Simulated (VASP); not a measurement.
# SiNi with PBEsol + U: from relaxation to properties

Wanted: the relaxed cell of SiNi and its properties. The steps: full relaxation (PBEsol + U), second relaxation, single point with fields (PBEsol + U), bands along the symmetry lines (PBEsol + U), density of states (PBEsol + U), vibrations at Γ (PBEsol + U), volume scan with PBEsol + U, fit for PBEsol + U and a single point (PBEsol + U), changed input. The start is a cell from a database of measured crystal structures.

Method: PBEsol, DFT+U (Ni d 4 eV), spin-polarised from a ferromagnetic start; plane waves and PAW (Si, Ni), in VASP 6.6.1.

## 1. Starting point

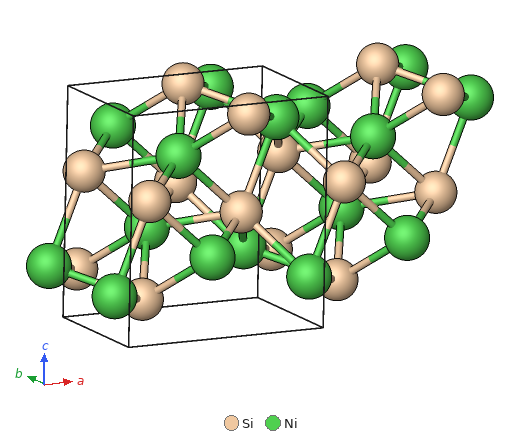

Start, viewed slightly off an axis; silicon light orange, nickel green. 2×2×1 cells are drawn.

Coordinates:

```xyz
8
Lattice="5.1731 0.0000 0.0000 0.0000 3.3381 0.0000 0.0000 0.0000 5.6049" Properties=species:S:1:pos:R:3 pbc="T T T"
Si    1.6620    2.5036    0.4624
Si    0.9245    0.8345    3.2649
Si    4.2486    2.5036    2.3400
Si    3.5111    0.8345    5.1425
Ni    0.0403    0.8345    1.0510
Ni    2.5463    2.5036    3.8535
Ni    2.6268    0.8345    1.7514
Ni    5.1328    2.5036    4.5539
```

## 2. Full relaxation (PBEsol + U)

Properties are meant for the cell that this level of theory prefers, so cell and atoms are relaxed first (ISIF = 3) until forces and stress are small; EDIFFG sets the threshold. PBEsol restores the gradient expansion of exchange and is tuned for the cells of solids. A Hubbard U penalises fractional filling of the localised shell, which semilocal functionals favour.

Input file INCAR:

```
SYSTEM = SiNi
PREC = Accurate
ENCUT = 400
EDIFF = 1E-06
NELM = 100
ISMEAR = 0
SIGMA = 0.05
LREAL = .FALSE.
ALGO = Normal
GGA = PS
NBANDS = 43
ISPIN = 2
MAGMOM = 0 0 0 0 1 1 1 1
LDAU = .TRUE.
LDAUTYPE = 2
LDAUL = -1 2
LDAUU = 0 4
LDAUJ = 0 0
LDAUPRINT = 1
LASPH = .TRUE.
LMAXMIX = 4
LORBIT = 11
LWAVE = .FALSE.
LCHARG = .FALSE.
KPAR = 4
IBRION = 2
NSW = 60
ISIF = 3
EDIFFG = -0.01
```

Input file POSCAR:

```
SiNi
1.0
    5.1731000000      0.0000000000      0.0000000000
    0.0000000000      3.3381000000      0.0000000000
    0.0000000000      0.0000000000      5.6049000000
Si Ni
4 4
Direct
    0.3212800000      0.7500000000      0.0825000000
    0.1787200000      0.2500000000      0.5825000000
    0.8212800000      0.7500000000      0.4175000000
    0.6787200000      0.2500000000      0.9175000000
    0.0077900000      0.2500000000      0.1875200000
    0.4922100000      0.7500000000      0.6875200000
    0.5077900000      0.2500000000      0.3124800000
    0.9922100000      0.7500000000      0.8124800000
```

Input file KPOINTS:

```
Automatic mesh
0
Gamma
5 7 4
0 0 0
```

PAW data sets: Si and Ni (PBE family, release 64).

Command:

```sh
$ mpirun -np 4 vasp_std
```

The log of the run:

```text
[banner, memory and clock lines left out]
running    4 mpi-ranks, on    1 nodes
 distrk:  each k-point on    1 cores,    4 groups
 distr:  one band on    1 cores,    1 groups

 POSCAR found type information on POSCAR SiNi
 POSCAR found :  2 types and       8 ions
|                                                                             |
|               ----> ADVICE to this user running VASP <----                  |
|                                                                             |
|     You enforced a specific xc type in the INCAR file but a different       |
|     [... a line on the potential file left out ...]
|     I HOPE YOU KNOW WHAT YOU ARE DOING!                                     |
|                                                                             |

 LDA part: xc-table for (Slater+PW92), standard interpolation
 POSCAR, INCAR and KPOINTS ok, starting setup
 FFT: planning ... GRIDC
 FFT: planning ... GRID_SOFT
 FFT: planning ... GRID
 WAVECAR not read
 entering main loop
       N       E                     dE             d eps       ncg     rms          rms(c)
DAV:   1     0.336254949810E+03    0.33625E+03   -0.20035E+04  6192   0.126E+03
DAV:   2    -0.151191173275E+02   -0.35137E+03   -0.33064E+03  6211   0.295E+02
DAV:   3    -0.452319864103E+02   -0.30113E+02   -0.29033E+02  6950   0.105E+02
DAV:   4    -0.460051433994E+02   -0.77316E+00   -0.76967E+00  7369   0.161E+01
DAV:   5    -0.460249698307E+02   -0.19826E-01   -0.19820E-01  7417   0.239E+00    0.253E+01
DAV:   6    -0.511288075710E+02   -0.51038E+01   -0.57021E+01  7098   0.117E+02    0.255E+01
DAV:   7    -0.425602497032E+02    0.85686E+01   -0.23804E+01  7204   0.768E+01    0.515E+00
DAV:   8    -0.426640061912E+02   -0.10376E+00   -0.19035E+00  8169   0.943E+00    0.338E+00
DAV:   9    -0.425998219338E+02    0.64184E-01   -0.24357E-01  7404   0.579E+00    0.109E+00
DAV:  10    -0.426036805540E+02   -0.38586E-02   -0.19855E-02  8488   0.154E+00    0.504E-01
DAV:  11    -0.426040675922E+02   -0.38704E-03   -0.37891E-03  8573   0.480E-01    0.240E-01
DAV:  12    -0.426043679585E+02   -0.30037E-03   -0.16112E-03  7525   0.535E-01    0.136E-01
DAV:  13    -0.426045104492E+02   -0.14249E-03   -0.35093E-04  7206   0.250E-01    0.351E-02
DAV:  14    -0.426045144871E+02   -0.40379E-05   -0.62842E-05  7292   0.717E-02    0.169E-02
DAV:  15    -0.426045149546E+02   -0.46750E-06   -0.40309E-06  5734   0.162E-02
   1 F= -.42604515E+02 E0= -.42604419E+02  d E =-.426045E+02  mag=    -0.0003
 curvature:   0.00 expect dE= 0.000E+00 dE for cont linesearch  0.000E+00
 trial: gam= 0.00000 g(F)=  0.821E-02 g(S)=  0.755E+00 ort = 0.000E+00 (trialstep = 0.100E+01)
 search vector abs. value=  0.763E+00
 bond charge predicted
       N       E                     dE             d eps       ncg     rms          rms(c)
DAV:   1    -0.565141412346E+02   -0.13910E+02   -0.11619E+02  7038   0.129E+02    0.380E+01
DAV:   2    -0.623952471040E+02   -0.58811E+01   -0.13629E+02  7086   0.193E+02    0.345E+01
DAV:   3    -0.426002785894E+02    0.19795E+02   -0.53574E+01  7160   0.114E+02    0.787E+00
DAV:   4    -0.427472173171E+02   -0.14694E+00   -0.44476E+00  7213   0.112E+01    0.537E+00
DAV:   5    -0.426207995533E+02    0.12642E+00   -0.24933E-01  7849   0.676E+00    0.304E+00
DAV:   6    -0.425989539908E+02    0.21846E-01   -0.10328E-01  7296   0.282E+00    0.376E-01
DAV:   7    -0.425995583627E+02   -0.60437E-03   -0.82059E-03  8003   0.931E-01    0.340E-01
DAV:   8    -0.425992597938E+02    0.29857E-03   -0.14598E-03  7770   0.490E-01    0.388E-02
DAV:   9    -0.425992699975E+02   -0.10204E-04   -0.23113E-04  7207   0.832E-02    0.210E-02
DAV:  10    -0.425992686701E+02    0.13274E-05   -0.10174E-05  7335   0.196E-02    0.142E-02
DAV:  11    -0.425992684791E+02    0.19101E-06   -0.15778E-06  3858   0.134E-02
   2 F= -.42599268E+02 E0= -.42599263E+02  d E =0.524648E-02  mag=     0.0000
[... from here on, the cycles between the ionic steps are left out ...]
   3 F= -.42808204E+02 E0= -.42808191E+02  d E =-.203689E+00  mag=    -0.0000
   4 F= -.42808209E+02 E0= -.42808195E+02  d E =-.203694E+00  mag=     0.0000
   5 F= -.42813297E+02 E0= -.42813288E+02  d E =-.508805E-02  mag=    -0.0000
   6 F= -.42815363E+02 E0= -.42815349E+02  d E =-.715410E-02  mag=    -0.0000
   7 F= -.42817285E+02 E0= -.42817269E+02  d E =-.192220E-02  mag=     0.0000
   8 F= -.42817470E+02 E0= -.42817453E+02  d E =-.210760E-02  mag=    -0.0000
   9 F= -.42818101E+02 E0= -.42818074E+02  d E =-.630954E-03  mag=    -0.0000
  10 F= -.42818163E+02 E0= -.42818139E+02  d E =-.692716E-03  mag=     0.0000
  11 F= -.42818160E+02 E0= -.42818137E+02  d E =-.690040E-03  mag=     0.0000
  12 F= -.42818163E+02 E0= -.42818140E+02  d E =-.692960E-03  mag=    -0.0000
  13 F= -.42818164E+02 E0= -.42818140E+02  d E =-.693298E-03  mag=     0.0000
  14 F= -.42818447E+02 E0= -.42818413E+02  d E =-.283318E-03  mag=    -0.0000
  15 F= -.42818480E+02 E0= -.42818432E+02  d E =-.316654E-03  mag=    -0.0000
  16 F= -.42818486E+02 E0= -.42818442E+02  d E =-.322410E-03  mag=    -0.0000
  17 F= -.42818509E+02 E0= -.42818468E+02  d E =-.232008E-04  mag=    -0.0000
 trial-energy change:   -0.000023  1 .order   -0.000027   -0.000104    0.000050
 step:   0.8097(harm=  0.8557)  dis= 0.00063  next Energy=   -42.818518 (dE=-0.323E-04)
 bond charge predicted
       N       E                     dE             d eps       ncg     rms          rms(c)
DAV:   1    -0.428185512296E+02   -0.41524E-04   -0.10893E-03  7640   0.247E-01    0.566E-02
DAV:   2    -0.428185720273E+02   -0.20798E-04   -0.43909E-04  7196   0.319E-01    0.576E-02
DAV:   3    -0.428185177823E+02    0.54245E-04   -0.15331E-04  7102   0.201E-01    0.118E-02
DAV:   4    -0.428185164132E+02    0.13690E-05   -0.75724E-06  6780   0.186E-02    0.308E-03
DAV:   5    -0.428185163117E+02    0.10153E-06   -0.58812E-07  3288   0.975E-03
  18 F= -.42818516E+02 E0= -.42818474E+02  d E =-.303922E-04  mag=     0.0000
 curvature:  -0.47 expect dE=-0.152E-04 dE for cont linesearch -0.585E-06
 trial: gam= 0.25823 g(F)=  0.562E-05 g(S)=  0.269E-04 ort = 0.107E-04 (trialstep = 0.117E+01)
 search vector abs. value=  0.441E-04
 reached required accuracy - stopping structural energy minimisation
```

It took 5.8 min on 4 MPI ranks of AMD EPYC 9R45, shared host; peak memory 1.1 GiB.

Lines that name or quote the potential files are left out of all logs, and their timing lines are given in words.

(Part 1 of 10 ends here.)

[Lines on the potential files, build, host, timing and source positions are cut from VASP's logs without a mark.]

[Logs are printed without paths, hosts, clocks, repeated set-up lines and the standing remarks that a program may print on its own settings, such as how far it seeks lower states.]

[Hosts, paths, dates, database ids (printed as entryN), source tags and the programs' standing remarks are cut or masked in the printed files.]

[A measured line is paired with the nearest computed mode of its activity, which favours agreement.]

[In band tables of VASP the shares of atoms and orbitals are scaled to a sum of 1 inside the atoms' spheres.]
